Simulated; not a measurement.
# GeSe (model cell, started as zinc blende): following an unstable mode, part 2 of 3

Which phase does GeSe (model cell, started as zinc blende) fall into along its unstable mode, and how much energy does it gain?

DFT PBEsol, scalar-relativistic, plane waves, PAW.

So far, highest frequency on the path or at a solved wavevector (cm⁻¹): step 2 (phonons on a q mesh) 164. Also lowest frequency on the path (cm⁻¹): step 2 -70.5.

The structure was built from a prototype and need not be the compound's stable phase.

**6. Relaxing from the distorted cell**

Starting from the lowest point found, all atoms and the cell are let go, so that strain and other modes of the same symmetry can join in.

Contents of input.yaml:

```yaml
crystal:
  lattice:
    - [0.0, -3.1158622116, -3.1158622116]
    - [0.0, 3.1158622116, -3.1158622116]
    - [6.2317244232, 0.0, 0.0]
  atoms:
    - { symbol: Ge, position: [0.5089436583, 0.5, 0.5] }
    - { symbol: Ge, position: [-0.0089436583, 0.0, 0.0] }
    - { symbol: Se, position: [0.0726200822, 0.5, 0.75] }
    - { symbol: Se, position: [0.4273799178, 0.0, 0.25] }
kpoints:
  mp_grid: { grid: [8, 8, 6] }
hamiltonian:
  xc: pbesol
scf:
  occupations: { method: methfessel_paxton, width: 0.15 }
output:
  forces: true
  stress: true
  eigenvalues: true
relax:
  adjacent_minimum: "off"
  f_tol: 0.002
  max_steps: 120
  cell: { stress_tol: 0.03 }
```

Started as:

```sh
dft run input.yaml --threads 4 --pin off --max-ram 7168MiB --backend cpu --events-out ev --progress --plain --runs-dir out
```

Numbers of over 12 decimals in the logs are rounded to 6 here.

The log of the run:

```text
[...]
Crystal: 4 atoms, lattice volume = 121.003 Å³
Basis set: ecut = 420 eV, 2405 PW (Γ), exchange–correlation on 60×60×90 points (8 copies of the dense FFT grid, shifted against one another)
Bands: 36, of which v1, the nominal top of the filled ones, is band 30 counted from 1 (29 counted from 0)
Symmetry: 4 space group operations
[...]
k-points: 100 of 384 (time reversal used)
[...]
SCF iter   1: F=—  HF=-19355.103431 eV  |F-HF|=—  |Δ(HF+E_count)|=         —  Δρ=2.54e-3  dr2=1.16e-2  ethr=1.77e-3  ⟨swp⟩=5.3  Hψ=13279  notcnv=0
[...]
SCF iter   7: F=-19355.100207 eV  HF=-19355.100207 eV  |F-HF|=4.09e-9  |Δ(HF+E_count)|=   7.11e-7  S|Δr|=    0.00e0  Δρ=6.27e-6  dr2=5.83e-8  ethr=1.67e-10  ⟨swp⟩=7.3  Hψ=15807  notcnv=0
SCF 1 converged in 7 iterations: F = -19355.100207 eV  dr2 = 5.83e-8
[...]
relax step   1: F+E_penalty+E_count = -19355.10020666 eV  Δ(F+E_penalty+E_count) = +0.000e0 eV  max|allowed force component| = 2.866e-1 eV/Å  Δτ_max = 0.0000 Å  P = +0.119 GPa  Ω = 121.003 Å³  (7 SCF iters, dr2 threshold 1.00e-7 eV, accepted)
Crystal: 4 atoms, lattice volume = 118.647 Å³
Basis set: ecut = 420 eV, 2349 PW (Γ), exchange–correlation on 60×60×90 points (8 copies of the dense FFT grid, shifted against one another)
[...]
SCF iter   7: F=-19355.190312 eV  HF=-19355.190312 eV  |F-HF|=7.24e-8  |Δ(HF+E_count)|=   1.46e-6  S|Δr|=    0.00e0  Δρ=9.41e-6  dr2=1.76e-7  ethr=6.67e-10  ⟨swp⟩=5.0  Hψ=14277  notcnv=0
SCF 2 converged in 7 iterations: F = -19355.190312 eV  dr2 = 1.76e-7
[...]
relax step   2: F+E_penalty+E_count = -19355.19031248 eV  Δ(F+E_penalty+E_count) = -9.011e-2 eV  max|allowed force component| = 2.200e-1 eV/Å  Δτ_max = 0.1551 Å  P = -0.918 GPa  Ω = 118.647 Å³  energy of the carried Pulay correction = +2.170e-4 eV  (7 SCF iters, dr2 threshold 4.00e-7 eV, accepted)
Crystal: 4 atoms, lattice volume = 113.248 Å³
Basis set: ecut = 420 eV, 2205 PW (Γ), exchange–correlation on 60×60×90 points (8 copies of the dense FFT grid, shifted against one another)
[...]
SCF iter   8: F=-19355.288224 eV  HF=-19355.288224 eV  |F-HF|=8.62e-8  |Δ(HF+E_count)|=   2.60e-7  S|Δr|=    0.00e0  Δρ=9.88e-6  dr2=1.26e-7  ethr=6.67e-10  ⟨swp⟩=5.0  Hψ=15037  notcnv=0
SCF 3 converged in 8 iterations: F = -19355.288224 eV  dr2 = 1.26e-7
relax step   3: F+E_penalty+E_count = -19355.28822427 eV  Δ(F+E_penalty+E_count) = -9.791e-2 eV  max|allowed force component| = 1.194e-1 eV/Å  Δτ_max = 0.1953 Å  P = -1.797 GPa  Ω = 113.248 Å³  energy of the carried Pulay correction = +7.308e-4 eV  (8 SCF iters, dr2 threshold 4.00e-7 eV, accepted)
[... from here on, the SCF cycles and remarks between the steps are left out ...]
relax step   4: F+E_penalty+E_count = -19355.42573123 eV  Δ(F+E_penalty+E_count) = -1.375e-1 eV  max|allowed force component| = 1.434e-1 eV/Å  Δτ_max = 0.1497 Å  P = -0.932 GPa  Ω = 104.352 Å³  energy of the carried Pulay correction = +1.631e-3 eV  (6 SCF iters, dr2 threshold 4.00e-7 eV, accepted)
relax step   5: F+E_penalty+E_count = -19355.59597834 eV  Δ(F+E_penalty+E_count) = -1.702e-1 eV  max|allowed force component| = 1.334e-1 eV/Å  Δτ_max = 0.1952 Å  P = -0.785 GPa  Ω = 96.179 Å³  energy of the carried Pulay correction = +2.524e-3 eV  (6 SCF iters, dr2 threshold 4.00e-7 eV, accepted)
relax step   6: F+E_penalty+E_count = -19355.69552717 eV  Δ(F+E_penalty+E_count) = -9.955e-2 eV  max|allowed force component| = 4.270e-2 eV/Å  Δτ_max = 0.1948 Å  P = +0.570 GPa  Ω = 88.864 Å³  energy of the carried Pulay correction = +3.382e-3 eV  (8 SCF iters, dr2 threshold 4.00e-7 eV, accepted)
relax step   7: F+E_penalty+E_count = -19355.49063778 eV  Δ(F+E_penalty+E_count) = +2.049e-1 eV  max|allowed force component| = 2.664e-1 eV/Å  Δτ_max = 0.1678 Å  P = -3.130 GPa  Ω = 91.963 Å³  energy of the carried Pulay correction = +3.012e-3 eV  (8 SCF iters, dr2 threshold 4.00e-7 eV, rejected (line search))
relax step   8: F+E_penalty+E_count = -19355.70762881 eV  Δ(F+E_penalty+E_count) = -1.210e-2 eV  max|allowed force component| = 3.623e-2 eV/Å  Δτ_max = 0.0336 Å  P = +0.194 GPa  Ω = 90.021 Å³  energy of the carried Pulay correction = +3.243e-3 eV  (12 SCF iters, accepted)
relax step   9: F+E_penalty+E_count = -19355.71162456 eV  Δ(F+E_penalty+E_count) = -3.996e-3 eV  max|allowed force component| = 3.793e-2 eV/Å  Δτ_max = 0.0440 Å  P = +0.101 GPa  Ω = 90.541 Å³  energy of the carried Pulay correction = +3.180e-3 eV  (5 SCF iters, dr2 threshold 4.00e-7 eV, accepted)
relax step  10: F+E_penalty+E_count = -19355.72384749 eV  Δ(F+E_penalty+E_count) = -1.222e-2 eV  max|allowed force component| = 9.348e-2 eV/Å  Δτ_max = 0.1203 Å  P = -0.159 GPa  Ω = 93.657 Å³  energy of the carried Pulay correction = +2.813e-3 eV  (6 SCF iters, dr2 threshold 4.00e-7 eV, accepted)
relax step  11: F+E_penalty+E_count = -19355.73955693 eV  Δ(F+E_penalty+E_count) = -1.571e-2 eV  max|allowed force component| = 2.372e-1 eV/Å  Δτ_max = 0.1999 Å  P = -0.039 GPa  Ω = 98.243 Å³  energy of the carried Pulay correction = +2.292e-3 eV  (6 SCF iters, dr2 threshold 4.00e-7 eV, accepted)
relax step  12: F+E_penalty+E_count = -19355.84286388 eV  Δ(F+E_penalty+E_count) = -1.033e-1 eV  max|allowed force component| = 1.576e-1 eV/Å  Δτ_max = 0.1922 Å  P = -0.596 GPa  Ω = 100.133 Å³  energy of the carried Pulay correction = +2.084e-3 eV  (8 SCF iters, dr2 threshold 4.00e-7 eV, accepted)
relax step  13: F+E_penalty+E_count = -19355.99546774 eV  Δ(F+E_penalty+E_count) = -1.526e-1 eV  max|allowed force component| = 1.462e-1 eV/Å  Δτ_max = 0.1954 Å  P = -1.350 GPa  Ω = 100.195 Å³  energy of the carried Pulay correction = +2.077e-3 eV  (7 SCF iters, dr2 threshold 4.00e-7 eV, accepted)
relax step  14: F+E_penalty+E_count = -19356.16365811 eV  Δ(F+E_penalty+E_count) = -1.682e-1 eV  max|allowed force component| = 1.455e-1 eV/Å  Δτ_max = 0.1586 Å  P = -2.431 GPa  Ω = 97.722 Å³  energy of the carried Pulay correction = +2.350e-3 eV  (7 SCF iters, dr2 threshold 4.00e-7 eV, accepted)
relax step  15: F+E_penalty+E_count = -19356.23186525 eV  Δ(F+E_penalty+E_count) = -6.821e-2 eV  max|allowed force component| = 3.165e-1 eV/Å  Δτ_max = 0.0866 Å  P = +2.565 GPa  Ω = 89.182 Å³  energy of the carried Pulay correction = +3.344e-3 eV  (6 SCF iters, dr2 threshold 4.00e-7 eV, accepted)
relax step  16: F+E_penalty+E_count = -19356.35990530 eV  Δ(F+E_penalty+E_count) = -1.280e-1 eV  max|allowed force component| = 1.160e-1 eV/Å  Δτ_max = 0.1944 Å  P = -0.029 GPa  Ω = 88.624 Å³  energy of the carried Pulay correction = +3.412e-3 eV  (7 SCF iters, dr2 threshold 4.00e-7 eV, accepted)
relax step  17: F+E_penalty+E_count = -19356.29274814 eV  Δ(F+E_penalty+E_count) = +6.716e-2 eV  max|allowed force component| = 1.110e-1 eV/Å  Δτ_max = 0.1913 Å  P = -1.735 GPa  Ω = 91.675 Å³  energy of the carried Pulay correction = +3.046e-3 eV  (8 SCF iters, dr2 threshold 4.00e-7 eV, rejected (line search))
relax step  18: F+E_penalty+E_count = -19356.38505777 eV  Δ(F+E_penalty+E_count) = -2.515e-2 eV  max|allowed force component| = 2.165e-2 eV/Å  Δτ_max = 0.0957 Å  P = -0.035 GPa  Ω = 87.328 Å³  energy of the carried Pulay correction = +3.570e-3 eV  (10 SCF iters, accepted)
relax step  19: F+E_penalty+E_count = -19356.38790010 eV  Δ(F+E_penalty+E_count) = -2.842e-3 eV  max|allowed force component| = 4.570e-3 eV/Å  Δτ_max = 0.0663 Å  P = -0.128 GPa  Ω = 87.137 Å³  energy of the carried Pulay correction = +3.594e-3 eV  (5 SCF iters, dr2 threshold 4.00e-7 eV, accepted)
relax step  20: F+E_penalty+E_count = -19356.38809305 eV  Δ(F+E_penalty+E_count) = -1.930e-4 eV  max|allowed force component| = 8.455e-3 eV/Å  Δτ_max = 0.0170 Å  P = +0.014 GPa  Ω = 87.015 Å³  energy of the carried Pulay correction = +3.609e-3 eV  (5 SCF iters, dr2 threshold 9.32e-8 eV, accepted)
relax step  21: F+E_penalty+E_count = -19356.38815674 eV  Δ(F+E_penalty+E_count) = -6.369e-5 eV  max|allowed force component| = 1.149e-3 eV/Å  Δτ_max = 0.0067 Å  P = +0.032 GPa  Ω = 86.906 Å³  energy of the carried Pulay correction = +3.622e-3 eV  (5 SCF iters, dr2 threshold 4.47e-9 eV, accepted)
relax step  22: F+E_penalty+E_count = -19356.38815880 eV  Δ(F+E_penalty+E_count) = -2.063e-6 eV  max|allowed force component| = 1.028e-4 eV/Å  Δτ_max = 0.0017 Å  P = +0.002 GPa  Ω = 86.965 Å³  energy of the carried Pulay correction = +3.615e-3 eV  (5 SCF iters, dr2 threshold 2.82e-9 eV, accepted)
Basis set: ecut = 420 eV, 1715 PW (Γ), exchange–correlation on 54×54×80 points (8 copies of the dense FFT grid, shifted against one another)
[...]
SCF iter   7: F=-19356.384651 eV  HF=-19356.384651 eV  |F-HF|=0.00e0  |Δ(HF+E_count)|=  1.82e-11  S|Δr|=    0.00e0  Δρ=5.90e-8  dr2=1.14e-12  ethr=1.00e-12  ⟨swp⟩=4.5  Hψ=13128  notcnv=0
SCF 23 converged in 7 iterations: F = -19356.384651 eV  dr2 = 1.14e-12
relax step  23: F+E_penalty+E_count = -19356.38465140 eV  Δ(F+E_penalty+E_count) = +3.507e-3 eV  max|allowed force component| = 1.042e-4 eV/Å  Δτ_max = 0.0000 Å  P = -0.008 GPa  Ω = 86.965 Å³  stress off target by 8.30e-3 GPa  SCF on the basis re-selected at this cell (its energy is not comparable with the rows above)  (7 SCF iters)
basis re-selected at this cell: Δ(F+E_penalty+E_count) = +3.507e-3 eV, ΔP = -0.010 GPa vs the last step (what re-selecting the basis moved, of the pressure what is left beyond the Pulay correction that the steps carried, after the strain that the cell walked since its last selection, with what the two solves' SCF thresholds leave and, on support functions, any second-order correction that the steps lacked; it is no measure of the basis error at this ecutwfc). The dense FFT grid was sized anew with the basis: this SCF ran on 27×27×40 points, the steps before it on 30×30×45, so part of this shift can come from that change (see relax.cell in the input reference). [rest of the remark cut]
SCF converged after 7 iterations
[...]
Free energy (F): -19356.384651 eV
[...]
Internal energy: -19356.384844 eV  (E = F + TS)
E sigma→0 (E₀):  -19356.384700 eV
Entropy (-TS):   0.000193 eV (0.048 meV/atom)
Fermi energy:    9.927816 eV
[...]
--- Forces (eV/Å), atoms counted from 1 ---
  atom   1  Ge     0.00010160    -0.00010422    -0.00010422
  atom   2  Ge     0.00010160     0.00010422     0.00010422
  atom   3  Se    -0.00010150    -0.00002027    -0.00002027
  atom   4  Se    -0.00010150     0.00002027     0.00002027
  max |Σ_I F_I| component: 1.93e-7 eV/Å
--- Stress (GPa, compression-positive) ---
       -0.007552       0.000000      -0.000000
        0.000000      -0.008228      -0.000072
       -0.000000      -0.000072      -0.008228
  P = ⅓ Tr σ = -0.0080 GPa (-0.080 kbar)
--- Band table (eV; the first three rows and the last of 100) ---
  k-point 0: bands = [... 26 lower, 5.5558, 7.3799, 7.4824, 7.4825, 12.4726, 13.6568, 13.6568, 13.9594, ... 2 higher]
  k-point 1: bands = [... 26 lower, 5.6538, 7.3042, 7.3042, 8.0198, 12.5940, 12.6844, 13.7438, 13.7438, ... 2 higher]
  k-point 2: bands = [... 26 lower, 5.9369, 6.8705, 6.8706, 8.7872, 11.2166, 12.9555, 14.0136, 14.0136, ... 2 higher]
  k-point 99: bands = [... 26 lower, 4.1690, 4.1690, 8.7019, 8.7019, 11.1692, 11.1692, 15.0541, 15.0541, ... 2 higher]
--- Relaxed structure (22 steps of the walk, 20 accepted, 1 SCFs on fresh bases) ---
  F+E_penalty+E_count = -19356.38465140 eV   max|allowed force component| = 1.042e-4 eV/Å   (the final SCF, on the basis selected at the relaxed cell)
  cell:  # Å, volume = 86.9652 Å³
    - [0, -2.785352, -2.785352]
    - [0, 2.785345, -2.785345]
    - [5.604751, 0, 0]
  atoms:
    - { symbol: Ge, position: [0.499885, 0.500000, 0.391695] }
    - { symbol: Ge, position: [0.000114728, 0.0, -0.108305] }
    - { symbol: Se, position: [0.499988, 0.500000, 0.858305] }
    - { symbol: Se, position: [1.249545301689778e-5, 0.0, 0.358305] }
```

The job ended after 7.7 min (4 threads of Arm Neoverse N1, shared host; peak memory 0.68 GiB).

The steps of the relaxation (22 of 23):

```tsv
step	energy less that of the first step (eV)	largest force component (eV/Å)	pressure (GPa)	volume (Å³)
1	0.0000	0.2866	0.12	121.00
2	-0.0901	0.2200	-0.92	118.65
3	-0.1880	0.1194	-1.80	113.25
4	-0.3255	0.1434	-0.93	104.35
5	-0.4958	0.1334	-0.78	96.18
6	-0.5953	0.0427	0.57	88.86
7	-0.3904	0.2664	-3.13	91.96
8	-0.6074	0.0362	0.19	90.02
9	-0.6114	0.0379	0.10	90.54
10	-0.6236	0.0935	-0.16	93.66
11	-0.6394	0.2372	-0.04	98.24
13	-0.8953	0.1462	-1.35	100.20
14	-1.0635	0.1455	-2.43	97.72
15	-1.1317	0.3165	2.56	89.18
16	-1.2597	0.1160	-0.03	88.62
17	-1.1925	0.1110	-1.74	91.67
18	-1.2849	0.0217	-0.03	87.33
19	-1.2877	0.0046	-0.13	87.14
20	-1.2879	0.0085	0.01	87.02
21	-1.2880	0.0011	0.03	86.91
22	-1.2880	0.0001	0.00	86.97
23*	-1.2844	0.0001	-0.01	86.97
```

Relaxation steps marked * repeat the geometry before them on a plane-wave basis chosen anew for their cell, so energy and pressure can jump there. Other such steps can lie between the rows shown. Relaxation steps 7, 17 were tried and not accepted.

The run keeps the 4 symmetry operations that it works with, so distortions that break them were not tested.

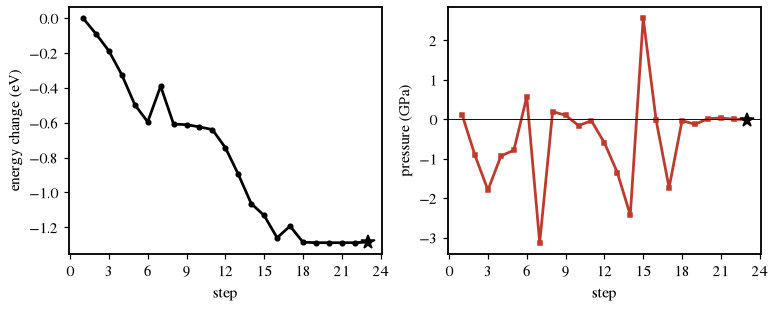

Energy and pressure along the relaxation. Stars mark steps on a basis chosen anew.

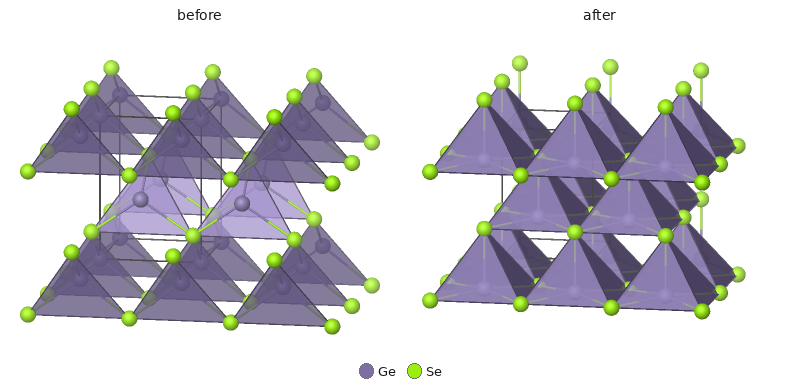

The structure before and after the relaxation, drawn at the same scale.

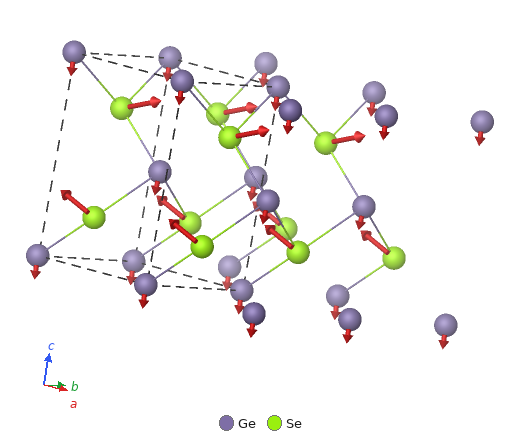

Displacements in the relaxation, scaled, measured against the changing cell; the longest in the cell stands for 1.79 Å. Bonds to atoms that aren't drawn are left out. 2×2×1 cells are drawn. Some periodic images of atoms are drawn too.

```tsv
conventional cell, symmetrised	before	after	change
a (Å)	4.406	3.939	-10.6 %
b (Å)	4.406	3.939	-10.6 %
c (Å)	6.232	5.605	-10.1 %
volume (Å³/atom)	30.25	21.74	-28.1 %
```

The atoms that moved most (Å, as changes of fractional coordinates times the final cell):

```tsv
atom	dx	dy	dz	length
Se3	0.607	-1.190	-1.190	1.790
Se4	0.607	1.190	1.190	1.790
Ge2	-0.607	-0.025	-0.025	0.608
Ge1	-0.607	0.025	0.025	0.608
```

The relaxed structure:

```xyz
4
Lattice="0.0000 -2.7854 -2.7854 0.0000 2.7853 -2.7853 5.6048 0.0000 0.0000" Properties=species:S:1:pos:R:3 pbc="T T T"
Ge    2.1954    0.0003   -2.7850
Ge   -0.6070   -0.0003   -0.0003
Se    4.8106    0.0000   -2.7853
Se    2.0082    0.0000    0.0000
```

This step gave:

```yaml
pressure: -0.008003 GPa
volume_per_atom: 21.74 Å³
gap_on_the_k_mesh: 0.6190 eV
```

The distorted start has space group Pmn2_1; the relaxation ends in I4mm.

**7. The new phase in its own primitive cell**

The relaxed structure is symmetrised, reduced to its primitive cell and relaxed tightly, as its phonons need.

System of this step: GeSe (model cell, started as zinc blende). The structure is tetragonal, space group I4mm (No. 107). The conventional cell has a = 3.939 Å, b = 3.939 Å, c = 5.605 Å, α = 90.00°, β = 90.00°, γ = 90.00°. Nearest to Ge lie 6 Se at 2.62 to 2.99 Å. Nearest to Se lie 6 Ge at 2.62 to 2.99 Å. Farther neighbours and most contacts between anions are not listed.

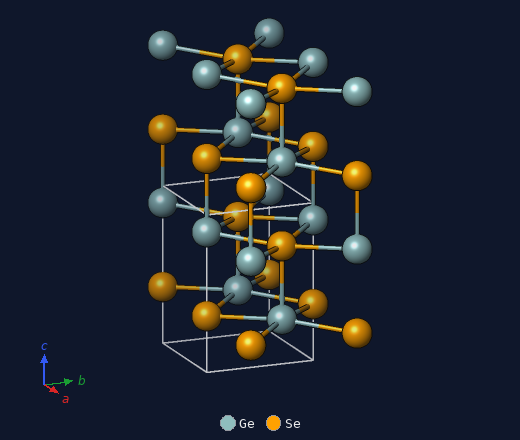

The cell of this step (germanium teal, selenium orange). 2×1×2 conventional cells are drawn. Some periodic images of atoms are drawn too.

Contents of input.yaml:

```yaml
crystal:
  lattice:
    - [-1.969538874, 1.969538874, 2.802375568]
    - [1.969538874, -1.969538874, 2.802375568]
    - [1.969538874, 1.969538874, -2.802375568]
  atoms:
    - { symbol: Ge, position: [0.8916948478, 0.8916948478, 0.0] }
    - { symbol: Se, position: [0.3583051522, 0.3583051522, 0.0] }
kpoints:
  mp_grid: { grid: [8, 8, 8] }
hamiltonian:
  xc: pbesol
scf:
  occupations: { method: fixed }
output:
  forces: true
  stress: true
  eigenvalues: true
relax:
  adjacent_minimum: "off"
  f_tol: 0.001
  max_steps: 60
  cell: { stress_tol: 0.01 }
```

The log of the run:

```text
[...]
Crystal: 2 atoms, lattice volume = 43.483 Å³
Basis set: ecut = 420 eV, 869 PW (Γ), exchange–correlation on 54×54×54 points (8 copies of the dense FFT grid, shifted against one another)
Bands: 19, of which v1, the nominal top of the filled ones, is band 15 counted from 1 (14 counted from 0)
Symmetry: 8 space group operations
[...]
k-points: 59 of 512 (time reversal used)
[...]
k-point 58: bands = [... 11 lower, 1.9180, 3.8481, 5.5496, 5.5496, 12.4683, 15.6060, 15.6060, 16.9608]
--- Relaxed structure (5 steps of the walk, 5 accepted, 1 SCFs on fresh bases) ---
[...]
cell:  # Å, volume = 43.5124 Å³
    - [-1.969007, 1.969007, 2.805811]
    - [1.969007, -1.969007, 2.805811]
    - [1.969007, 1.969007, -2.805811]
  atoms:
    - { symbol: Ge, position: [0.892685, 0.892685, 0] }
    - { symbol: Se, position: [0.357315, 0.357315, 0] }
[key lines of the parts left out:]
SCF converged after 5 iterations
Free energy (F): -9678.195670 eV
Fermi energy:    9.570171 eV
P = ⅓ Tr σ = -0.0001 GPa (-0.001 kbar)
```

It took 13 s on 4 threads; peak memory 0.4 GiB; 48 s of CPU time.

Step by step:

```tsv
step	energy less that of the first step (eV)	largest force component (eV/Å)	pressure (GPa)	volume (Å³)
1	0.0000	0.0155	-0.04	43.48
2	-0.0001	0.0096	0.01	43.48
3	-0.0001	0.0045	0.00	43.50
4	-0.0001	0.0005	0.01	43.51
5	-0.0001	0.0000	0.00	43.51
6*	-0.0001	0.0000	0.00	43.51
```

Relaxation steps marked * repeat the geometry before them on a plane-wave basis chosen anew for their cell, so energy and pressure can jump there.

The run keeps the 8 symmetry operations that it works with, so distortions that break them were not tested.

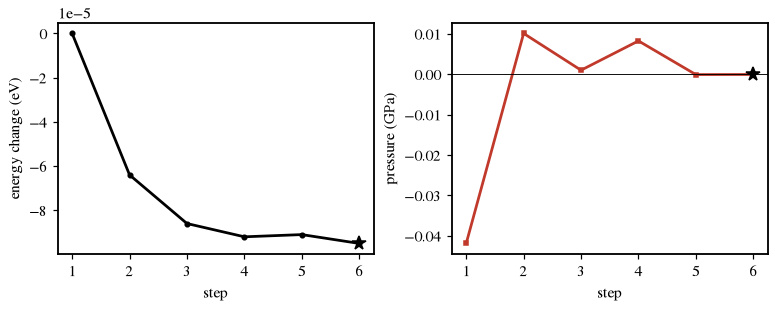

Energy and pressure along the relaxation. Stars mark steps on a basis chosen anew.

```tsv
conventional cell, symmetrised	before	after	change
a (Å)	3.939	3.938	-0.0 %
b (Å)	3.939	3.938	-0.0 %
c (Å)	5.605	5.612	+0.1 %
volume (Å³/atom)	21.74	21.76	+0.1 %
```

Final coordinates:

```cif
data_structure
_symmetry_space_group_name_H-M 'P 1'
_symmetry_Int_Tables_number 1
_cell_length_a 3.9530
_cell_length_b 3.9530
_cell_length_c 3.9530
_cell_angle_alpha 120.251
_cell_angle_beta 120.251
_cell_angle_gamma 89.565
_cell_volume 43.51
loop_
_atom_site_label
_atom_site_type_symbol
_atom_site_fract_x
_atom_site_fract_y
_atom_site_fract_z
_atom_site_occupancy
Ge1 Ge 0.89268 0.89268 0.00000 1
Se2 Se 0.35732 0.35732 0.00000 1
```

This step gave:

| Item | Value |
| --- | --- |
| pressure | -7.13e-5 GPa |
| gap on the k-mesh | 0.7039 eV |
| volume per atom | 21.76 Å³ |
| direct gap on mesh | 0.7197 eV |

The largest force component left is 0.037 meV/Å and the pressure is 0.000 GPa, within the tolerances set. The cell now holds 21.76 Å³/atom.

[end of part 2 of 3]

[Logs are printed without paths, hosts, clocks, repeated set-up lines and the standing remarks that a program may print on its own settings, such as how far it seeks lower states.]

[Hosts, paths, dates, database ids (printed as entryN), source tags and the programs' standing remarks are cut or masked in the printed files.]
